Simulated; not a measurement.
# Thickness series of a NiSi2/AlP/CoSi2 junction, part 7 of 7

How fast does the current through NiSi2/AlP/CoSi2 fall with each added layer? The lower electrode is NiSi2 fluorite(111) turned by 180 degrees (type B), the upper one CoSi2 fluorite(111) turned by 180 degrees (type B); the barrier is AlP zinc blende(111) (whole bilayers). In the first transport cell, after relaxation, the nearest pair of electrode and barrier is Si–P at 2.30 Å, along the normal, at the lower face and Si–Al at 2.54 Å, along the normal, at the upper one. All share a net of side 3.896 Å, which strains the lower electrode by +1.5 %, the upper one by +2.8 % and the barrier by +0.0 %, against typed lattice constants near PBE's. The first steps treat the bulk electrodes alone.

PBE DFT, plane waves, PAW files (the session's first sound run).

So far, transmission at the energy nearest the Fermi level, one spin: step 5 (T(E) of the junction) 0.00745; step 6 (conductance on a fine mesh, atomic planes in the barrier 4, gap between the …) 0.0323; step 7 (conductance, 57 atoms) 0.00726.

### 9. Conductance, atomic planes in the barrier 12, gap between the electrodes 21.54 Å

Level of this step: PBE DFT, plane waves, PAW files; ballistic transmission by layer matching between semi-infinite leads.

System of this step: NiSi2/AlP/CoSi2. The cell holds 63 atoms: 34 Si, 8 Ni, 6 P, 6 Al and 9 Co. Its edges and angles: a = 3.896 Å, b = 3.896 Å, c = 85.577 Å, α = 90.0°, β = 90.0°, γ = 120.0°. Regions: left electrode, 25 atoms (17 Si and 8 Ni); barrier, 12 atoms (6 P and 6 Al); right electrode, 26 atoms (17 Si and 9 Co). Vacuum lies along c.

Barrier layers are added or taken out in the middle, and the relaxed faces stay.

Contents of input.yaml:

```yaml
crystal:
  lattice:
    - [3.896, 0.0, 0.0]
    - [-1.948, 3.3740349731, 0.0]
    - [0.0, 0.0, 85.5772637093]
  atoms:
    - { symbol: Si, position: [0.0, 0.0, 0.0817974272] }
    - { symbol: Si, position: [0.33333333, 0.66666667, 0.1002935673] }
    - { symbol: Ni, position: [0.0, 0.0, 0.1093232677] }
    - { symbol: Si, position: [0.66666667, 0.33333333, 0.118352968] }
    - { symbol: Si, position: [0.0, 0.0, 0.1368491081] }
    - { symbol: Ni, position: [0.66666667, 0.33333333, 0.1458788084] }
    - { symbol: Si, position: [0.33333333, 0.66666667, 0.1549085088] }
    - { symbol: Si, position: [0.66666667, 0.33333333, 0.1734046489] }
    - { symbol: Ni, position: [0.33333333, 0.66666667, 0.1824343492] }
    - { symbol: Si, position: [0.0, 0.0, 0.1914640496] }
    - { symbol: Si, position: [0.33333333, 0.66666667, 0.2099601897] }
    - { symbol: Ni, position: [0.0, 0.0, 0.21898989] }
    - { symbol: Si, position: [0.66666667, 0.33333333, 0.2280195903] }
    - { symbol: Si, position: [0.0, 0.0, 0.2465157304] }
    - { symbol: Ni, position: [0.66666667, 0.33333333, 0.2555454308] }
    - { symbol: Si, position: [0.33333333, 0.66666667, 0.2645751311] }
    - { symbol: Si, position: [0.66666667, 0.33333333, 0.2830712712] }
    - { symbol: Ni, position: [0.33333333, 0.66666667, 0.2921009716] }
    - { symbol: Si, position: [0.0, 0.0, 0.3011306719] }
    - { symbol: Si, position: [0.33333333, 0.66666667, 0.319626812] }
    - { symbol: Ni, position: [0.0, 0.0, 0.3286565123] }
    - { symbol: Si, position: [0.66666667, 0.33333333, 0.3376862127] }
    - { symbol: Si, position: [0.0, 0.0, 0.3561823528] }
    - { symbol: Ni, position: [0.66666667, 0.33333333, 0.3652120531] }
    - { symbol: Si, position: [0.33333333, 0.66666667, 0.3752857013] }
    - { symbol: P, position: [0.33333333, 0.66666667, 0.4022007445] }
    - { symbol: Al, position: [0.66666667, 0.33333333, 0.4113594812] }
    - { symbol: P, position: [0.66666667, 0.33333333, 0.4392196754] }
    - { symbol: Al, position: [0.0, 0.0, 0.4484824852] }
    - { symbol: P, position: [0.0, 0.0, 0.4764111882] }
    - { symbol: Al, position: [0.33333333, 0.66666667, 0.4856739981] }
    - { symbol: P, position: [0.33333333, 0.66666667, 0.5136027011] }
    - { symbol: Al, position: [0.66666667, 0.33333333, 0.5228655109] }
    - { symbol: P, position: [0.66666667, 0.33333333, 0.5507942139] }
    - { symbol: Al, position: [0.0, 0.0, 0.5600570238] }
    - { symbol: P, position: [0.0, 0.0, 0.5879857268] }
    - { symbol: Al, position: [0.33333333, 0.66666667, 0.5973203243] }
    - { symbol: Si, position: [0.33333333, 0.66666667, 0.6269974762] }
    - { symbol: Co, position: [0.0, 0.0, 0.6339806302] }
    - { symbol: Si, position: [0.66666667, 0.33333333, 0.6424154079] }
    - { symbol: Si, position: [0.0, 0.0, 0.6610735954] }
    - { symbol: Co, position: [0.66666667, 0.33333333, 0.669508373] }
    - { symbol: Si, position: [0.33333333, 0.66666667, 0.6779431507] }
    - { symbol: Si, position: [0.66666667, 0.33333333, 0.6966013382] }
    - { symbol: Co, position: [0.33333333, 0.66666667, 0.7050361159] }
    - { symbol: Si, position: [0.0, 0.0, 0.7134708935] }
    - { symbol: Si, position: [0.33333333, 0.66666667, 0.732129081] }
    - { symbol: Co, position: [0.0, 0.0, 0.7405638587] }
    - { symbol: Si, position: [0.66666667, 0.33333333, 0.7489986363] }
    - { symbol: Si, position: [0.0, 0.0, 0.7676568238] }
    - { symbol: Co, position: [0.66666667, 0.33333333, 0.7760916015] }
    - { symbol: Si, position: [0.33333333, 0.66666667, 0.7845263792] }
    - { symbol: Si, position: [0.66666667, 0.33333333, 0.8031845667] }
    - { symbol: Co, position: [0.33333333, 0.66666667, 0.8116193443] }
    - { symbol: Si, position: [0.0, 0.0, 0.820054122] }
    - { symbol: Si, position: [0.33333333, 0.66666667, 0.8387123095] }
    - { symbol: Co, position: [0.0, 0.0, 0.8471470871] }
    - { symbol: Si, position: [0.66666667, 0.33333333, 0.8555818648] }
    - { symbol: Si, position: [0.0, 0.0, 0.8742400523] }
    - { symbol: Co, position: [0.66666667, 0.33333333, 0.88267483] }
    - { symbol: Si, position: [0.33333333, 0.66666667, 0.8911096076] }
    - { symbol: Si, position: [0.66666667, 0.33333333, 0.9097677951] }
    - { symbol: Co, position: [0.33333333, 0.66666667, 0.9182025728] }
kpoints:
  mp_grid: { grid: [8, 8, 1] }
scf:
  occupations: { method: fermi_dirac, width: 0.1 }
  max_iter: 150
hamiltonian:
  xc: pbe
output:
  transmission:
    kmesh: [24, 24]
    e_range: [-0.26, 0.27]
    de: 0.0375
    leads: [[10, 13], [49, 52]]
```

Run with:

```bash
$ dft run input.yaml --threads 8 --pin off --max-ram 24576MiB --backend cpu --events-out ev --progress --plain --runs-dir out
```

Numbers of over 12 decimals in the logs are rounded to 6 here.

What it wrote:

```text
[...]
Crystal: 63 atoms, lattice volume = 1124.934 Å³
Basis set: ecut = 420 eV, 22259 PW (Γ)
Bands: 304, of which v1, the nominal top of the filled ones, is band 241 counted from 1 (240 counted from 0)
Symmetry: 6 space group operations
[...]
k-points: 10 of 64 (time reversal used)
[...]
channels       : 1.008681e0 a spin
[...]
slowest decay  : 0.0456 /Å at (0.4167, 0.1667)
[...]
filled         : 11.5 meV over the level at which it is neutral
    channels       : 1.338542e0 a spin
[...]
slowest decay  : 0.0313 /Å at (0.4583, 0.0000)
  junction   : crystal 0 to crystal 1, 20.30 to 64.90 Å
    transmission   : 9.528863e-5 a spin
[...]
resistance     : 1.6990e1 Ω µm² beyond half of each lead's own
[key lines of the parts left out:]
SCF converged after 13 iterations
Free energy (F): -122252.855672 eV
Fermi energy:    8.113244 eV
```

The job ended after 5.8 min (8 threads of Arm Neoverse V1, shared host; peak memory 12 GiB; 38 min of CPU time).

One spin. Transmission, zone mean against energy, zero at the Fermi level:

```csv
energy (eV),"transmission, zone mean"
-0.260,1.4e-4
-0.223,1.4e-4
-0.185,1.5e-4
-0.147,1.3e-4
-0.110,1.2e-4
-0.072,1.1e-4
-0.035,1.1e-4
0.003,9.5e-5
0.040,9.3e-5
0.077,9.8e-5
0.115,1.0e-4
0.152,9.8e-5
0.190,8.9e-5
0.228,8.5e-5
0.265,8.8e-5
```

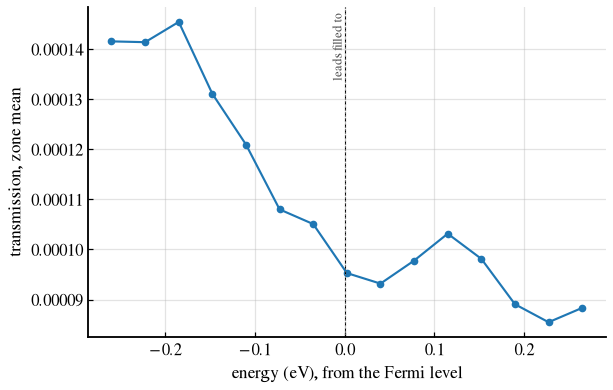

Transmission, zone mean, plotted against energy.

G = 5.9e10 S/m² (1/G = 17.0 Ω µm²), 0.057 times the step before of this kind. The largest error estimate is 11 %, from the mesh across the current. In the worse lead the potential repeats within 14 meV, which the program lets pass, though it still puts 7.9 % of error on the junction's conductance through them.

### 10. Conductance on a fine mesh, atomic planes in the barrier 14, gap between the electrodes 24.72 Å

System of this step: NiSi2/AlP/CoSi2. The cell holds 65 atoms: 34 Si, 8 Ni, 7 P, 7 Al and 9 Co. Cell: a = 3.896 Å, b = 3.896 Å, c = 88.760 Å, α = 90.0°, β = 90.0°, γ = 120.0°. Regions: left electrode, 25 atoms (17 Si and 8 Ni); barrier, 14 atoms (7 P and 7 Al); right electrode, 26 atoms (17 Si and 9 Co). Vacuum lies along c.

Barrier layers are added or taken out in the middle, and the relaxed faces stay.

Contents of input.yaml:

```yaml
crystal:
  lattice:
    - [3.896, 0.0, 0.0]
    - [-1.948, 3.3740349731, 0.0]
    - [0.0, 0.0, 88.7600116116]
  atoms:
    - { symbol: Si, position: [0.0, 0.0, 0.078864343] }
    - { symbol: Si, position: [0.33333333, 0.66666667, 0.0966972503] }
    - { symbol: Ni, position: [0.0, 0.0, 0.1054031645] }
    - { symbol: Si, position: [0.66666667, 0.33333333, 0.1141090787] }
    - { symbol: Si, position: [0.0, 0.0, 0.131941986] }
    - { symbol: Ni, position: [0.66666667, 0.33333333, 0.1406479003] }
    - { symbol: Si, position: [0.33333333, 0.66666667, 0.1493538145] }
    - { symbol: Si, position: [0.66666667, 0.33333333, 0.1671867218] }
    - { symbol: Ni, position: [0.33333333, 0.66666667, 0.175892636] }
    - { symbol: Si, position: [0.0, 0.0, 0.1845985502] }
    - { symbol: Si, position: [0.33333333, 0.66666667, 0.2024314575] }
    - { symbol: Ni, position: [0.0, 0.0, 0.2111373717] }
    - { symbol: Si, position: [0.66666667, 0.33333333, 0.2198432859] }
    - { symbol: Si, position: [0.0, 0.0, 0.2376761933] }
    - { symbol: Ni, position: [0.66666667, 0.33333333, 0.2463821075] }
    - { symbol: Si, position: [0.33333333, 0.66666667, 0.2550880217] }
    - { symbol: Si, position: [0.66666667, 0.33333333, 0.272920929] }
    - { symbol: Ni, position: [0.33333333, 0.66666667, 0.2816268432] }
    - { symbol: Si, position: [0.0, 0.0, 0.2903327574] }
    - { symbol: Si, position: [0.33333333, 0.66666667, 0.3081656647] }
    - { symbol: Ni, position: [0.0, 0.0, 0.3168715789] }
    - { symbol: Si, position: [0.66666667, 0.33333333, 0.3255774931] }
    - { symbol: Si, position: [0.0, 0.0, 0.3434104005] }
    - { symbol: Ni, position: [0.66666667, 0.33333333, 0.3521163147] }
    - { symbol: Si, position: [0.33333333, 0.66666667, 0.361828743] }
    - { symbol: P, position: [0.33333333, 0.66666667, 0.3877786691] }
    - { symbol: Al, position: [0.66666667, 0.33333333, 0.3966089928] }
    - { symbol: P, position: [0.66666667, 0.33333333, 0.4234701788] }
    - { symbol: Al, position: [0.0, 0.0, 0.4324008437] }
    - { symbol: P, position: [0.0, 0.0, 0.459328082] }
    - { symbol: Al, position: [0.33333333, 0.66666667, 0.4682587469] }
    - { symbol: P, position: [0.33333333, 0.66666667, 0.4951859852] }
    - { symbol: Al, position: [0.66666667, 0.33333333, 0.5041166501] }
    - { symbol: P, position: [0.66666667, 0.33333333, 0.5310438883] }
    - { symbol: Al, position: [0.0, 0.0, 0.5399745532] }
    - { symbol: P, position: [0.0, 0.0, 0.5669017915] }
    - { symbol: Al, position: [0.33333333, 0.66666667, 0.5758324564] }
    - { symbol: P, position: [0.33333333, 0.66666667, 0.6027596947] }
    - { symbol: Al, position: [0.66666667, 0.33333333, 0.6117595731] }
    - { symbol: Si, position: [0.66666667, 0.33333333, 0.6403725646] }
    - { symbol: Co, position: [0.33333333, 0.66666667, 0.6471053174] }
    - { symbol: Si, position: [0.0, 0.0, 0.6552376416] }
    - { symbol: Si, position: [0.33333333, 0.66666667, 0.6732267856] }
    - { symbol: Co, position: [0.0, 0.0, 0.6813591098] }
    - { symbol: Si, position: [0.66666667, 0.33333333, 0.689491434] }
    - { symbol: Si, position: [0.0, 0.0, 0.707480578] }
    - { symbol: Co, position: [0.66666667, 0.33333333, 0.7156129023] }
    - { symbol: Si, position: [0.33333333, 0.66666667, 0.7237452265] }
    - { symbol: Si, position: [0.66666667, 0.33333333, 0.7417343705] }
    - { symbol: Co, position: [0.33333333, 0.66666667, 0.7498666947] }
    - { symbol: Si, position: [0.0, 0.0, 0.7579990189] }
    - { symbol: Si, position: [0.33333333, 0.66666667, 0.775988163] }
    - { symbol: Co, position: [0.0, 0.0, 0.7841204872] }
    - { symbol: Si, position: [0.66666667, 0.33333333, 0.7922528114] }
    - { symbol: Si, position: [0.0, 0.0, 0.8102419554] }
    - { symbol: Co, position: [0.66666667, 0.33333333, 0.8183742796] }
    - { symbol: Si, position: [0.33333333, 0.66666667, 0.8265066039] }
    - { symbol: Si, position: [0.66666667, 0.33333333, 0.8444957479] }
    - { symbol: Co, position: [0.33333333, 0.66666667, 0.8526280721] }
    - { symbol: Si, position: [0.0, 0.0, 0.8607603963] }
    - { symbol: Si, position: [0.33333333, 0.66666667, 0.8787495403] }
    - { symbol: Co, position: [0.0, 0.0, 0.8868818645] }
    - { symbol: Si, position: [0.66666667, 0.33333333, 0.8950141888] }
    - { symbol: Si, position: [0.0, 0.0, 0.9130033328] }
    - { symbol: Co, position: [0.66666667, 0.33333333, 0.921135657] }
kpoints:
  mp_grid: { grid: [8, 8, 1] }
scf:
  occupations: { method: fermi_dirac, width: 0.1 }
  max_iter: 150
hamiltonian:
  xc: pbe
output:
  transmission:
    kmesh: [24, 24]
    e_range: [-0.26, 0.27]
    de: 0.0375
    leads: [[10, 13], [51, 54]]
```

What it wrote:

```text
[...]
Crystal: 65 atoms, lattice volume = 1166.772 Å³
Basis set: ecut = 420 eV, 23109 PW (Γ)
Bands: 310, of which v1, the nominal top of the filled ones, is band 245 counted from 1 (244 counted from 0)
Symmetry: 6 space group operations
[...]
k-points: 10 of 64 (time reversal used)
[...]
channels       : 1.008681e0 a spin
[...]
slowest decay  : 0.0456 /Å at (0.4167, 0.1667)
[...]
filled         : 11.7 meV over the level at which it is neutral
    channels       : 1.338542e0 a spin
[...]
slowest decay  : 0.0324 /Å at (0.4583, 0.0000)
  junction   : crystal 0 to crystal 1, 20.30 to 68.08 Å
    transmission   : 2.407571e-5 a spin
[...]
resistance     : 6.7539e1 Ω µm² beyond half of each lead's own
[key lines of the parts left out:]
SCF converged after 14 iterations
Free energy (F): -123547.298812 eV
Fermi energy:    8.028919 eV
```

The job ended after 5.9 min (8 threads; peak memory 12 GiB).

G = 1.5e10 S/m² (1/G = 67.5 Ω µm²), 0.25 times the step before of this kind. The largest error estimate is 12 %, from the mesh across the current. In the worse lead the potential repeats within 14 meV, which the program lets pass, though it still puts 7.5 % of error on the junction's conductance through them.

### 11. Comparing the runs

Times are for 8 threads of Arm Neoverse V1, shared host. Results by setting:

```csv
no.,gap between the electrodes (Å),junction conductance (S/m²),added resistance times area (Ω um²),time,memory (GiB)
1,8.81,2.06e13,0.04703,4.9 min,9.4
2,11.99,4.55e12,0.2181,5.1 min,9.8
3,15.18,1.03e12,0.9705,5.6 min,10
4,21.54,5.89e10,16.99,5.8 min,12
5,24.72,1.48e10,67.54,5.9 min,12
```

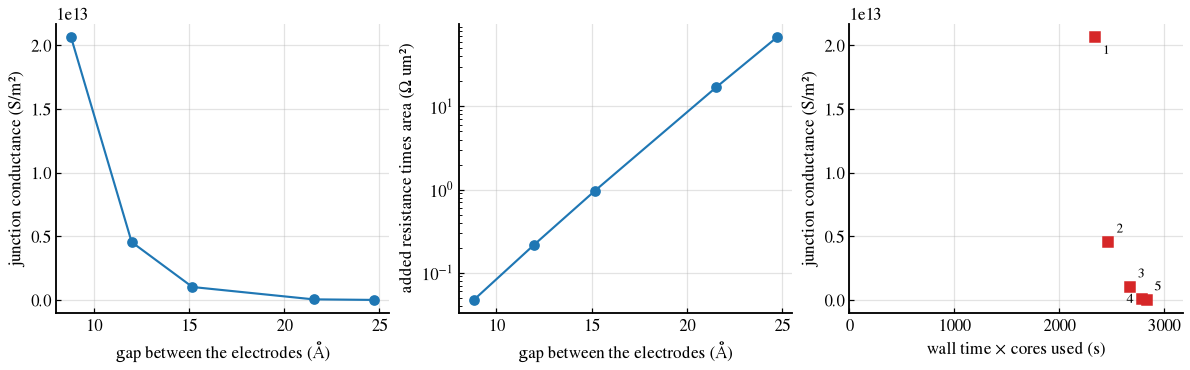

The series as plots; the last panel sets the first result against cost, with the runs numbered as in the table.

The runs together. Transmission, zone mean against energy, zero at the Fermi level:

```csv
energy (eV),8.81,11.99,15.18,21.54,24.72
-0.260,0.0335,0.00909,0.00182,1.4e-4,3.7e-5
-0.223,0.0390,0.0100,0.00192,1.4e-4,3.5e-5
-0.185,0.0428,0.0111,0.00216,1.5e-4,3.6e-5
-0.147,0.0367,0.00972,0.00187,1.3e-4,3.2e-5
-0.110,0.0379,0.00931,0.00194,1.2e-4,3.0e-5
-0.072,0.0347,0.00806,0.00178,1.1e-4,2.7e-5
-0.035,0.0376,0.00796,0.00182,1.1e-4,2.6e-5
0.003,0.0323,0.00726,0.00164,9.5e-5,2.4e-5
0.040,0.0334,0.00728,0.00166,9.3e-5,2.4e-5
0.077,0.0335,0.00808,0.00174,9.8e-5,2.5e-5
0.115,0.0376,0.00906,0.00195,1.0e-4,2.6e-5
0.152,0.0366,0.00871,0.00186,9.8e-5,2.4e-5
0.190,0.0328,0.00765,0.00165,8.9e-5,2.2e-5
0.228,0.0313,0.00725,0.00159,8.5e-5,2.1e-5
0.265,0.0311,0.00724,0.00162,8.8e-5,2.2e-5
```

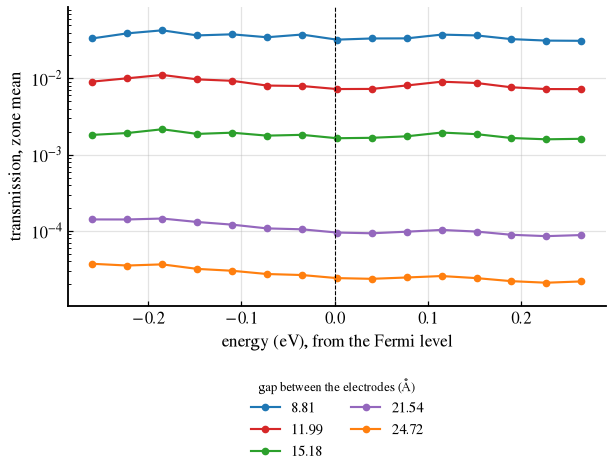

Transmission, zone mean, plotted against energy.

### 12. Fit against thickness

This step: Fit of the logarithm of the conductance against the barrier's thickness, from PBE DFT, plane waves, PAW files.

No new run: the logarithm is fitted against the thickness.

Numbers from this step:

```
decay constant of the conductance : 0.45 Å⁻¹
r.m.s. misfit of ln G             : 0.04
```

From the end points alone, β = ln(2.06e+13 / 1.48e+10) / 15.91 Å = 7.24 / 15.91 Å = 0.46 Å⁻¹.

### 13. Results

```json
{
  "1/G at 8.81 Å gap": "0.0485 Ω um²",
  "1/G at 24.7 Å gap": "67.5 Ω um²",
  "decay constant β": "0.45 Å⁻¹"
}
```

In words: A fit of ln G against d gives β = 0.45 Å⁻¹, and step by step the slopes are 0.47, 0.47, 0.45 and 0.43 Å⁻¹. They agree within a fifth, so G falls as one exponential, by a factor of ten every 5.1 Å. At the Fermi level the layers of the barrier in the wide-window run (6 planes) hold from 0.014 to 0.086 states an eV and atom. A semilocal functional narrows gaps, which tends to make the decay too slow. The program's largest error estimate on these conductances is 16 %, from the mesh across the current. No spin-orbit coupling, phonons, disorder or image charges enter; the interfaces are ordered, one cell wide and lattice-matched by strain. Semilocal gaps are too small, which can bring a band edge of the barrier nearer to the Fermi level than it is.

[Logs are printed without paths, hosts, clocks, repeated set-up lines and the standing remarks that a program may print on its own settings, such as how far it seeks lower states.]

[Hosts, paths, dates, database ids (printed as entryN), source tags and the programs' standing remarks are cut or masked in the printed files.]
